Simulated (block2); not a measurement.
**DMRG/STO-3G run of CH4Si (SMILES C[SiH])**

What is the vertical singlet–triplet gap of CH4Si at DMRG/STO-3G? 

The calculation is run with block2 0.5.4.

6 further runs of the same task are left out: 2 that didn't finish, 4 set aside as unsound or not needed.

**1. The molecule**

CH4Si has 6 atoms, charge 0, and is taken as a singlet. SMILES: `C[SiH]`. Geometry: relaxed at PBE0-D4/def2-TZVP.

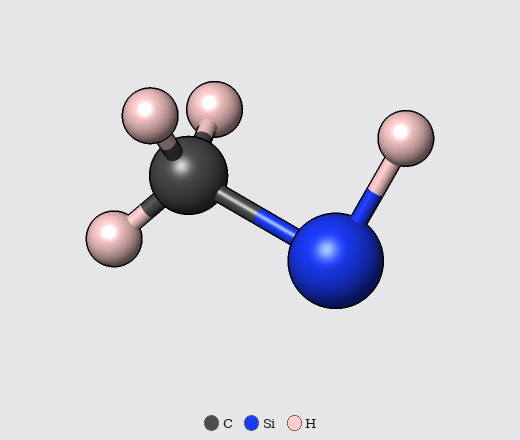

The structure, seen from a chosen angle (carbon dark grey, silicon blue, hydrogen pink).

**2. The energy at DMRG/STO-3G**

make_fcidump.py reads:

```python
import numpy as np
from pyscf import ao2mo, cc, dft, gto, lo, mcscf, mp, scf
from pyscf.tools import fcidump

mol = gto.M(atom="""
C     -0.17668939    -0.69163976    -0.69976558
Si     1.73344577     0.39646454     2.12083963
H     -2.18622415    -0.77497668    -0.19313001
H      0.40629112    -2.52391821    -1.44186103
H     -0.04535343     0.72187538    -2.21249135
H      0.26871905     2.87238371     2.42640834
""", basis="sto-3g", unit="bohr", verbose=3, max_memory=2000)
print("nao = %d" % (mol.nao))
mf = scf.RHF(mol)
mf.conv_tol = 1e-10
mf.max_cycle = 200
mf.kernel()
if not mf.converged:
    mf = mf.newton().run(mf.mo_coeff, mf.mo_occ)
print(f"E(HF) = {mf.e_tot:.10f}")
# MP2, CCSD and CCSD(T) with the same frozen core
ref = mf
pt = mp.MP2(ref, frozen=6).run()
mycc = cc.CCSD(ref, frozen=6)
mycc.max_cycle = 150
mycc.kernel()
print(f"E(MP2) = {pt.e_tot:.10f}")
if mycc.converged:
    print("E(CCSD) = %.10f" % (mycc.e_tot))
    print(f"E(CCSD(T)) = {mycc.e_tot + mycc.ccsd_t():.10f}")
    print(f"T1 diagnostic = {mycc.get_t1_diagnostic():.4f}")
# a few density functionals on the same geometry and basis
ks = dft.RKS(mol, xc="pbe").set(conv_tol=1e-9, verbose=3).run()
if ks.converged:
    print(f"E(PBE) = {ks.e_tot:.8f}")
ks = dft.RKS(mol, xc="wb97x").set(conv_tol=1e-9, verbose=3).run()
if ks.converged:
    print(f"E(wB97X) = {ks.e_tot:.8f}")
ks = dft.RKS(mol, xc="b3lyp").set(conv_tol=1e-9, verbose=3).run()
if ks.converged:
    print("E(B3LYP) = %.8f" % (ks.e_tot))
ks = dft.RKS(mol, xc="blyp").set(conv_tol=1e-9, verbose=3).run()
if ks.converged:
    print("E(BLYP) = %.8f" % (ks.e_tot))
# split localisation
mo = mf.mo_coeff.copy()
for a, b in ((6, 12), (12, 18)):
    if b - a > 1:
        mo[:, a:b] = lo.PM(mol, mo[:, a:b]).kernel()
mf.mo_coeff = mo
# FCIDUMP for the DMRG program
cas = mcscf.CASCI(mf, 12, 12)
h1, ecore = cas.get_h1eff()
fcidump.from_integrals("FCIDUMP", h1, cas.get_h2eff(), 12, 12, nuc=ecore, ms=0)
# exact diagonalisation in the same space
ci = mcscf.CASCI(mf, 12, (6, 6))
ci.fix_spin_(ss=0)
ci.fcisolver.conv_tol = 1e-10
ci.fcisolver.max_cycle = 200
ci.kernel()
print("exact diagonalisation = %.10f" % (ci.e_tot))
```

input.conf reads:

```
sym c1
orbitals FCIDUMP
nelec 12
spin 0
irrep 1
occ 2 2 2 2 2 2 0 0 0 0 0 0
cbias 0.3
schedule
0 75 1E-08 1E-04
2 100 1E-08 1E-05
5 100 1E-09 0.0
end
maxiter 11
sweep_tol 1E-06
gaopt default
mem 2g
num_thrds 1
prefix ./tmp
outputlevel 1
onepdm
```

Started as:

```console
$ python make_fcidump.py && block2main input.conf
```

The log of the run:

```text
$ python make_fcidump.py
nao = 18
converged SCF energy = -325.263608741245
E(HF) = -325.2636087412
E(RMP2) = -325.347775855722  E_corr = -0.0841671144770848
E(SCS-RMP2) = -325.359177763222  E_corr = -0.0955690219773759
E(CCSD) = -325.3816053924758  E_corr = -0.1179966512310859
E(MP2) = -325.3477758557
E(CCSD) = -325.3816053925
CCSD(T) correction = -0.000591054431052365
E(CCSD(T)) = -325.3821964469
T1 diagnostic = 0.0067
converged SCF energy = -325.861363129301
E(PBE) = -325.86136313
converged SCF energy = -326.07506864425
E(wB97X) = -326.07506864
converged SCF energy = -326.097007459422
E(B3LYP) = -326.09700746
converged SCF energy = -326.020724749674
E(BLYP) = -326.02072475
CASCI E = -325.382516430950  E(CI) = -27.8733385385651  S^2 = 0.0000000
exact diagonalisation = -325.3825164310

$ block2main input.conf

********************************** INPUT START **********************************
sym                                                             c1
orbitals                                                   FCIDUMP
nelec                                                           12
spin                                                             0
irrep                                                            1
occ                                        2 2 2 2 2 2 0 0 0 0 0 0
cbias                                                          0.3
maxiter                                                         11
sweep_tol                                                    1E-06
gaopt                                                      default
mem                                                             2g
num_thrds                                                        1
prefix                                                       ./tmp
outputlevel                                                      1
onepdm
schedule                  Sweep   0-   1 : Mmps =    75 Noise =    0.0001 DavTol =     1e-08
                          Sweep   2-   4 : Mmps =   100 Noise =     1e-05 DavTol =     1e-08
                          Sweep   5-  10 : Mmps =   100 Noise =         0 DavTol =     1e-09
********************************** INPUT END   **********************************

SPIN ADAPTED - REAL DOMAIN - DOUBLE PREC
qc mpo type =  QCTypes.Conventional
 UseMainStack = 0 MinDiskUsage = 1 MinMemUsage = 0 IBuf = 0 OBuf = 0
 FPCompression: prec = 1.00e-16 chunk = 1024
 IMain = 0 B / 134 MB DMain = 0 B / 687 MB ISeco = 0 B / 57.2 MB DSeco = 0 B / 1.01 GB
 OpenMP = 1 TBB = 0 BLIS = 0 MKL = GNU 2024.0.2 SeqType = Tasked AlignType = None MKLIntLen = 4
 THREADING = 2 layers : Global | Operator BatchedGEMM
 NUMBER : Global = 1 Operator = 1 Quanta = 0 MKL = 1
 COMPLEX = 1 SINGLE-PREC = 1 KSYMM = 0
using gaopt reorder =  [ 1  7  5  6  8  4  0  9  3 11 10  2]
read integral finished 1.3265924339648336
integral sym error =            0
MinMPOMemUsage =  False
MPS =  CCRRRRRRRRRR 0 2 < N=12 S=0 PG=0 >
GS INIT MPS BOND DIMS =       1     3    10    35    80    86    90    86    80    35    10     3     1
pre-mpo memory usage =  168 MB
build mpo start ...
build mpo finished ... Tread = 0.000 Twrite = 0.000 T = 0.006
simpl mpo start ...
simpl mpo finished ... Tread = 0.000 Twrite = 0.000 T = 0.017
GS MPO BOND DIMS =      17    24    35    50    69    92    69    50    35    24    17     1
build 1pdm mpo 1.3673095320118591
build identity mpo 1.3678953989874572
memory usage =  180 MB
para mpo finished 1.3682095980038866
env init finished 1.42277483898215

Sweep =    0 | Direction =  forward | Bond dimension =   75 | Noise =  1.00e-04 | Dav threshold =  1.00e-08
Time elapsed =      0.619 | E =    -325.3679582886 | DW = 5.32707e-06

Sweep =    1 | Direction = backward | Bond dimension =   75 | Noise =  1.00e-04 | Dav threshold =  1.00e-08
Time elapsed =      0.871 | E =    -325.3824561685 | DE = -1.45e-02 | DW = 2.46090e-06

Sweep =    2 | Direction =  forward | Bond dimension =  100 | Noise =  1.00e-05 | Dav threshold =  1.00e-08
Time elapsed =      1.129 | E =    -325.3825039892 | DE = -4.78e-05 | DW = 1.78834e-06

Sweep =    3 | Direction = backward | Bond dimension =  100 | Noise =  1.00e-05 | Dav threshold =  1.00e-08
Time elapsed =      1.404 | E =    -325.3825071238 | DE = -3.13e-06 | DW = 1.92785e-06

Sweep =    4 | Direction =  forward | Bond dimension =  100 | Noise =  1.00e-05 | Dav threshold =  1.00e-08
Time elapsed =      1.669 | E =    -325.3825078965 | DE = -7.73e-07 | DW = 2.14920e-06

Sweep =    5 | Direction = backward | Bond dimension =  100 | Noise =  0.00e+00 | Dav threshold =  1.00e-09
Time elapsed =      1.928 | E =    -325.3825078536 | DE = 4.29e-08 | DW = 1.85810e-06

Final canonical form =  CRRRRRRRRRRR 0
DMRG Energy = -325.382507853564107
npdm string = ['(C+D)0']

Build NPDM MPO | Nsites =    12 | Nmaxops =  2 | SymbolFree = T | Cutoff = 0.00e+00
 Site =     0 /    12 .. L =        4 R =        1 M =            0 Tmid = 0.000 T = 0.000
 Site =     1 /    12 .. L =        4 R =       23 M =           23 Tmid = 0.000 T = 0.000
 Site =     2 /    12 .. L =        4 R =       21 M =           21 Tmid = 0.000 T = 0.000
 Site =     3 /    12 .. L =        4 R =       19 M =           19 Tmid = 0.000 T = 0.000
 Site =     4 /    12 .. L =        4 R =       17 M =           17 Tmid = 0.000 T = 0.000
 Site =     5 /    12 .. L =        4 R =       15 M =           15 Tmid = 0.000 T = 0.000
 Site =     6 /    12 .. L =        4 R =       13 M =           13 Tmid = 0.000 T = 0.000
 Site =     7 /    12 .. L =        4 R =       11 M =           11 Tmid = 0.000 T = 0.000
 Site =     8 /    12 .. L =        4 R =        9 M =            9 Tmid = 0.000 T = 0.000
 Site =     9 /    12 .. L =        4 R =        7 M =            7 Tmid = 0.000 T = 0.000
 Site =    10 /    12 .. L =        4 R =        5 M =            5 Tmid = 0.000 T = 0.000
 Site =    11 /    12 .. L =        1 R =        4 M =            4 Tmid = 0.000 T = 0.000
Ttotal =      0.000

Expectation | Direction =  forward | BRA bond dimension =  100 | KET bond dimension =  100
Time elapsed =      0.022
NPDM Sorting | Nsites =    12 | Nmaxops =  2 | DotSite = 2 | SymbolFree = T | Compressed = T | LowMem = F | Mem = 1.12 KB
Ttotal =      0.000

DMRG OCC =   1.977 1.969 1.978 1.977 1.973 1.946 0.046 0.035 0.030 0.023 0.023 0.023
```

It took 14 s on 1 thread of Intel Xeon 6975P-C (Granite Rapids), shared host; peak memory 0.31 GiB.

**3. The triplet: a single-point energy at DMRG/STO-3G**

make_fcidump.py reads:

```python
from pyscf import ao2mo, cc, dft, gto, mcscf, mp, scf
from pyscf.tools import fcidump

mol = gto.M(atom="""
C     -0.093500    -0.366000    -0.370300
Si     0.917300     0.209800     1.122300
H     -1.156900    -0.410100    -0.102200
H      0.215000    -1.335600    -0.763000
H     -0.024000     0.382000    -1.170800
H      0.142200     1.520000     1.284000
""", basis="sto-3g", spin=2, verbose=4)
print("nao: %d" % (mol.nao))
mf = scf.ROHF(mol)
mf.conv_tol = 1e-10
mf.max_cycle = 200
mf.kernel()
if not mf.converged:
    mf = mf.newton().run(mf.mo_coeff, mf.mo_occ)
print(f"SCF energy: {mf.e_tot:.10f}")
# single-reference ladder for comparison
ref = scf.UHF(mol).run(mf.make_rdm1(), conv_tol=1e-10)
pt = mp.MP2(ref, frozen=6).run()
mycc = cc.CCSD(ref, frozen=6)
mycc.max_cycle = 150
mycc.kernel()
print(f"E(MP2): {pt.e_tot:.10f}")
if mycc.converged:
    print("E(CCSD): %.10f" % (mycc.e_tot))
    print(f"CCSD(T) total energy: {mycc.e_tot + mycc.ccsd_t():.10f}")
# a few density functionals on the same geometry and basis
ks = dft.UKS(mol, xc="pbe").set(conv_tol=1e-9, verbose=3).run(mf.make_rdm1())
if ks.converged:
    print(f"E(PBE): {ks.e_tot:.8f}")
ks = dft.UKS(mol, xc="wb97x").set(conv_tol=1e-9, verbose=3).run(mf.make_rdm1())
if ks.converged:
    print("E(wB97X): %.8f" % (ks.e_tot))
ks = dft.UKS(mol, xc="b3lyp").set(conv_tol=1e-9, verbose=3).run(mf.make_rdm1())
if ks.converged:
    print(f"E(B3LYP): {ks.e_tot:.8f}")
ks = dft.UKS(mol, xc="blyp").set(conv_tol=1e-9, verbose=3).run(mf.make_rdm1())
if ks.converged:
    print(f"E(BLYP): {ks.e_tot:.8f}")
# rotate to MP2 natural orbitals
occ_no, mo = mcscf.addons.make_natural_orbitals(mp.MP2(mf.to_uhf(), frozen=6).run())
mf.mo_coeff = mo
# write the integrals of the correlated orbitals
cas = mcscf.CASCI(mf, 12, 12)
h1, ecore = cas.get_h1eff()
fcidump.from_integrals("FCIDUMP", h1, cas.get_h2eff(), 12, 12, nuc=ecore, ms=2)
# exact diagonalisation in the same space
ci = mcscf.CASCI(mf, 12, (7, 5))
ci.fix_spin_(ss=2)
ci.fcisolver.conv_tol = 1e-10
ci.fcisolver.max_cycle = 200
ci.kernel()
print(f"exact diagonalisation: {ci.e_tot:.10f}")
```

input.conf reads:

```
sym c1
orbitals FCIDUMP
nelec 12
spin 2
irrep 1
occ 2 2 2 2 2 1 1 0 0 0 0 0
cbias 0.2
schedule
0 12 1E-08 1E-03
4 25 1E-08 1E-04
8 50 1E-08 1E-04
10 100 1E-08 1E-05
12 100 1E-09 0.0
end
maxiter 18
sweep_tol 1E-06
fiedler
mem 2g
num_thrds 1
prefix ./tmp
outputlevel 1
onepdm
```

Started as:

```console
$ python make_fcidump.py && block2main input.conf
```

The log of the run:

```text
$ python make_fcidump.py

[INPUT] verbose = 4
[INPUT] num. atoms = 6
[INPUT] num. electrons = 24
[INPUT] charge = 0
[INPUT] spin (= nelec alpha-beta = 2S) = 2
[INPUT] symmetry False subgroup None
[INPUT] Mole.unit = angstrom
[INPUT] Symbol           X                Y                Z      unit          X                Y                Z       unit  Magmom
[INPUT]  1 C     -0.093500000000  -0.366000000000  -0.370300000000 AA   -0.176689392647  -0.691639761591  -0.699765583926 Bohr   0.0
[INPUT]  2 Si     0.917300000000   0.209800000000   1.122300000000 AA    1.733445774064   0.396464540934   2.120839629599 Bohr   0.0
[INPUT]  3 H     -1.156900000000  -0.410100000000  -0.102200000000 AA   -2.186224153509  -0.774976683684  -0.193130009931 Bohr   0.0
[INPUT]  4 H      0.215000000000  -1.335600000000  -0.763000000000 AA    0.406291116781  -2.523918211969  -1.441861033043 Bohr   0.0
[INPUT]  5 H     -0.024000000000   0.382000000000  -1.170800000000 AA   -0.045353426990   0.721875379584  -2.212491346641 Bohr   0.0
[INPUT]  6 H      0.142200000000   1.520000000000   1.284000000000 AA    0.268719054913   2.872383709339   2.426408343942 Bohr   0.0

nuclear repulsion = 48.6036936811429
number of shells = 12
number of NR pGTOs = 54
number of NR cGTOs = 18
basis = sto-3g
ecp = {}
CPU time:         0.32
nao: 18

******** <class 'pyscf.scf.rohf.ROHF'> ********
method = ROHF
initial guess = minao
damping factor = 0
level_shift factor = 0
DIIS = <class 'pyscf.scf.diis.CDIIS'>
diis_start_cycle = 1
diis_space = 8
diis_damp = 0
SCF conv_tol = 1e-10
SCF conv_tol_grad = None
SCF max_cycles = 200
direct_scf = True
direct_scf_tol = 1e-13
[... 23 lines left out ...]
converged SCF energy = -325.216576446806
[... 65 lines left out ...]
converged SCF energy = -325.216920359985  <S^2> = 2.0019926  2S+1 = 3.0013281
[... 36 lines left out ...]
UCCSD converged
[... 15 lines left out ...]
WARN: HOMO -0.012674130017975 >= LUMO -0.0478137167422141
[... 3 lines left out ...]
WARN: HOMO 0.000102533619371292 >= LUMO -0.04046785700394
[... 3 lines left out ...]
WARN: HOMO -0.000690866002651946 >= LUMO -0.0411868116977822
[... 3 lines left out ...]
WARN: HOMO -0.000643176208772522 >= LUMO -0.0411405198073839
[... 3 lines left out ...]
WARN: HOMO -0.00064330720067618 >= LUMO -0.0411406009618486
[... 12 lines left out ...]
converged SCF energy = -326.008856478948  <S^2> = 2.0005735  2S+1 = 3.0003823
[... 22 lines left out ...]
WARN: HOMO -0.00153646566007809 >= LUMO -0.0487162873186683
[... 3 lines left out ...]
WARN: HOMO 0.00767228938437858 >= LUMO -0.0460957638900032
[... 3 lines left out ...]
WARN: HOMO 0.0074192628467874 >= LUMO -0.0465038769302283
[... 3 lines left out ...]
WARN: HOMO 0.00747761251507073 >= LUMO -0.0464655364562347
[... 3 lines left out ...]
WARN: HOMO 0.00747713832699654 >= LUMO -0.046464957634253
[... 17 lines left out ...]
sorting_mo_energy = False
[... 54 lines left out ...]
integral sym error =            0
[... 45 lines left out ...]
Sweep =   10 | Direction =  forward | Bond dimension =  100 | Noise =  1.00e-05 | Dav threshold =  1.00e-08
Time elapsed =      2.023 | E =    -325.3230949722 | DE = -7.03e-04 | DW = 4.89512e-05

Sweep =   11 | Direction = backward | Bond dimension =  100 | Noise =  1.00e-05 | Dav threshold =  1.00e-08
Time elapsed =      2.796 | E =    -325.3239042453 | DE = -8.09e-04 | DW = 1.92202e-05

Sweep =   12 | Direction =  forward | Bond dimension =  100 | Noise =  0.00e+00 | Dav threshold =  1.00e-09
Time elapsed =      3.553 | E =    -325.3239128684 | DE = -8.62e-06 | DW = 8.33090e-05

Sweep =   13 | Direction = backward | Bond dimension =  100 | Noise =  0.00e+00 | Dav threshold =  1.00e-09
Time elapsed =      4.298 | E =    -325.3239821418 | DE = -6.93e-05 | DW = 2.18012e-05

Sweep =   14 | Direction =  forward | Bond dimension =  100 | Noise =  0.00e+00 | Dav threshold =  1.00e-09
Time elapsed =      5.021 | E =    -325.3239822090 | DE = -6.72e-08 | DW = 8.37119e-05

Final canonical form =  LLLLLLLLLLLC 10
DMRG Energy = -325.323982208984091
npdm string = ['(C+D)0']

Build NPDM MPO | Nsites =    12 | Nmaxops =  2 | SymbolFree = T | Cutoff = 0.00e+00
 Site =     0 /    12 .. L =        4 R =        1 M =            0 Tmid = 0.000 T = 0.000
 Site =     1 /    12 .. L =        4 R =       23 M =           23 Tmid = 0.000 T = 0.000
 Site =     2 /    12 .. L =        4 R =       21 M =           21 Tmid = 0.000 T = 0.000
 Site =     3 /    12 .. L =        4 R =       19 M =           19 Tmid = 0.000 T = 0.000
 Site =     4 /    12 .. L =        4 R =       17 M =           17 Tmid = 0.000 T = 0.000
 Site =     5 /    12 .. L =        4 R =       15 M =           15 Tmid = 0.000 T = 0.000
 Site =     6 /    12 .. L =        4 R =       13 M =           13 Tmid = 0.000 T = 0.000
 Site =     7 /    12 .. L =        4 R =       11 M =           11 Tmid = 0.000 T = 0.000
 Site =     8 /    12 .. L =        4 R =        9 M =            9 Tmid = 0.000 T = 0.000
 Site =     9 /    12 .. L =        4 R =        7 M =            7 Tmid = 0.000 T = 0.000
 Site =    10 /    12 .. L =        4 R =        5 M =            5 Tmid = 0.000 T = 0.000
 Site =    11 /    12 .. L =        1 R =        4 M =            4 Tmid = 0.000 T = 0.000
Ttotal =      0.000

Expectation | Direction = backward | BRA bond dimension =  100 | KET bond dimension =  100
Time elapsed =      0.032
NPDM Sorting | Nsites =    12 | Nmaxops =  2 | DotSite = 2 | SymbolFree = T | Compressed = T | LowMem = F | Mem = 1.12 KB
Ttotal =      0.000

DMRG OCC =   1.983 1.975 1.975 1.974 1.958 1.005 1.000 0.029 0.024 0.028 0.027 0.021
```

It took 16 s on 1 thread of Intel Xeon 6975P-C (Granite Rapids), shared host; peak memory 0.26 GiB.

**4. Summary of results**

Level: DMRG/STO-3G, 6 core orbitals frozen.

```
                                          quantity          value
                  run 1, DMRG/STO-3G: total energy  -325.38251 Eh
run 1, DMRG/STO-3G: T1 diagnostic of the CCSD step          0.007
                             triplet: total energy  -325.32398 Eh
  vertical energy of the triplet above the singlet       1.593 eV
```

What this shows: At this shape the triplet lies 1.59 eV (154 kJ/mol) above the singlet. In a minimal basis such a difference can be off by several eV, whatever the method.
